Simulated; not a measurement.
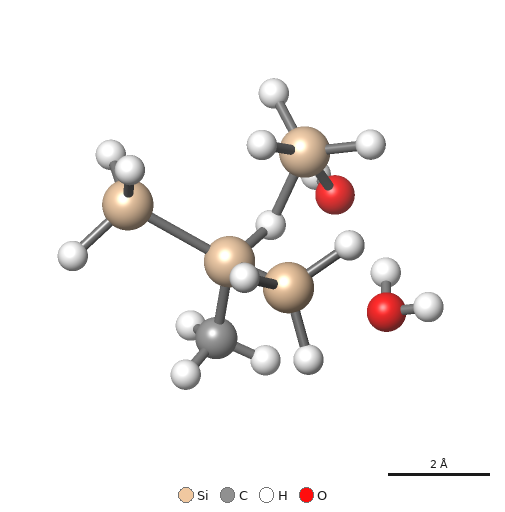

Starting structure of CH16O2Si4 (started from a transition state, displaced along its imaginary mode). The picture is a ball-and-stick view, seen at a tilt.

Level of theory: RKS PBE0-D4/def2-TZVP.

Input file:
```yaml
crystal:
  periodic: [false, false, false]
  atoms:
    - {symbol: Si, position_ang: [-0.415837, -0.162749, -0.605620]}
    - {symbol: Si, position_ang: [-0.175241, 0.246526, 2.033175]}
    - {symbol: Si, position_ang: [1.177287, -1.875452, -0.624727]}
    - {symbol: Si, position_ang: [-2.611435, -1.014819, -0.569386]}
    - {symbol: C, position_ang: [-0.147273, 1.038482, -2.009784]}
    - {symbol: H, position_ang: [2.160377, 1.597051, 0.712865]}
    - {symbol: O, position_ang: [2.634559, 1.082809, -0.006133]}
    - {symbol: H, position_ang: [-0.224488, 0.967499, 0.477513]}
    - {symbol: O, position_ang: [0.474715, 1.909421, 1.641862]}
    - {symbol: H, position_ang: [1.009884, -0.203541, 2.737695]}
    - {symbol: H, position_ang: [-0.756428, -1.160371, 1.693016]}
    - {symbol: H, position_ang: [-1.369010, 0.788941, 2.819516]}
    - {symbol: H, position_ang: [0.533836, -3.186767, -0.920013]}
    - {symbol: H, position_ang: [1.889538, -1.991835, 0.668548]}
    - {symbol: H, position_ang: [2.156163, -1.577119, -1.700180]}
    - {symbol: H, position_ang: [-3.104769, -1.059805, -1.976222]}
    - {symbol: H, position_ang: [-3.534433, -0.142556, 0.205649]}
    - {symbol: H, position_ang: [-2.657896, -2.390276, -0.014451]}
    - {symbol: H, position_ang: [0.864518, 1.442484, -1.934005]}
    - {symbol: H, position_ang: [-0.259760, 0.525805, -2.960539]}
    - {symbol: H, position_ang: [-0.863632, 1.855932, -1.974002]}
    - {symbol: H, position_ang: [3.398714, 0.706662, 0.442259]}
    - {symbol: H, position_ang: [-0.179389, 2.603876, 1.862964]}
basis:
  gaussian: {orbitals: def2-TZVP}
hamiltonian: {xc: pbe0, dispersion: d4}
relax: {f_tol: 0.005, max_steps: 200}
```

Run as
```bash
dft run in.yaml --threads 4 --pin off --events-out ev --progress --plain --max-ram 66560MiB --backend cuda --devices 0, --max-vram 37GiB
```

**Where does the relaxation end?**

H11 moves most after the best rigid fit: 2.27 Å. Largest moves by element: H 2.27 Å, Si 1.90 Å, O 0.94 Å, C 0.41 Å. Among the contacts that change: Si1–Si2 2.681 → 5.014 Å, Si2–H8 1.715 → 3.926 Å, Si2–O9 1.828 → 1.655 Å, Si1–H8 1.577 → 1.504 Å. Bonds break, among them: Si2–H8 (1.72 → 3.93 Å). Bond angles that change, for instance: O9–Si2–H11 155.0° → 111.2°, O9–Si2–H12 93.7° → 111.1°, C5–Si1–H8 92.2° → 109.2°. Among other motions, groups turn about Si2–O9 by about 55°, Si1–Si4 by about 40°. After 87 accepted moves (90 points after the start) the energy has fallen by 47.6 kcal/mol. Largest force component: 1.3 eV/Å at the start, 0.0035 eV/Å at the end. The line search rejected the trial steps at points 8, 33, 78 of the run, counted from 0.

Final geometry:

```xyz
23

Si   -0.8147   -0.0242   -1.0570
Si    0.7329    0.4915    3.6845
Si    0.8021   -1.6718   -0.6275
Si   -2.8229   -1.0870   -1.6198
C    -0.2807    1.2101   -2.3631
H     1.9851    1.2162    0.7180
O     2.2439    1.1096   -0.2097
H    -1.1080    0.7064    0.2240
O     0.7588    1.2036    2.1908
H     2.0696    0.7466    4.2687
H     0.4897   -0.9712    3.5786
H    -0.3228    1.0889    4.5433
H     0.1884   -3.0216   -0.7980
H     1.3222   -1.6048    0.7640
H     1.9311   -1.5733   -1.5898
H    -2.6386   -1.8999   -2.8545
H    -3.9177   -0.1077   -1.8704
H    -3.2519   -1.9988   -0.5234
H     0.6531    1.6802   -2.0502
H    -0.1147    0.7031   -3.3164
H    -1.0433    1.9774   -2.5114
H     3.1408    0.7702   -0.1962
H    -0.0023    1.0567    1.6157
```

After the run, drawn alike:

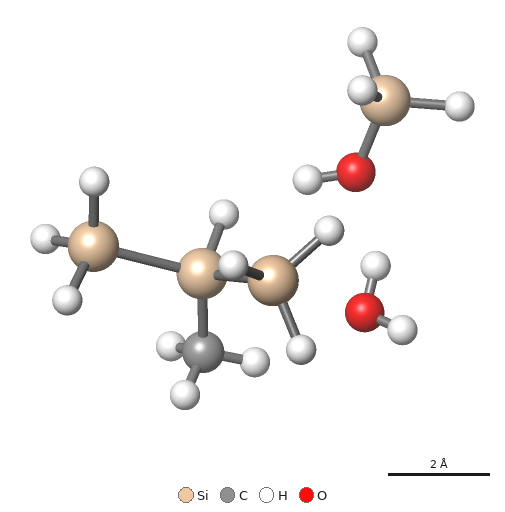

The PBE0-D4/def2-TZVP run behind this (23 atoms in its input) took 3.2 min of wall time on one NVIDIA H100 GPU, with 4 threads of AMD EPYC 7R13. The host and GPU were shared, so the time is rough. The program was a development build.
